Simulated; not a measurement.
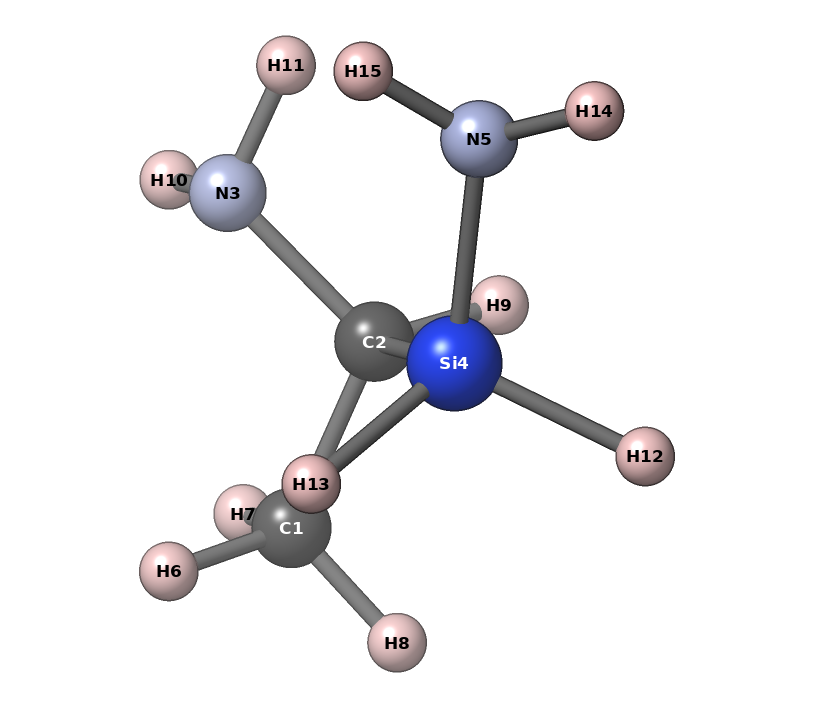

C2 lies behind Si4. The molecule seen a little off the Si4–C2 bond, Si4 in front. Distant atoms are faded towards the background colour. The geometry was computed by an optimisation with PBE0-D4/def2-TZVP. No frequency run is at hand to confirm it as a minimum.

### What is the torsion angle N5–Si4–C2–N3? The sign is positive where the front bond must turn clockwise to cover the back bond.

−43°, synclinal (gauche).

Cost: the PBE0-D4/def2-TZVP relaxation behind this (15 atoms in its input) took 36 s of wall time on 4 threads of Arm Neoverse V2. The host was shared, and the program was a development build.
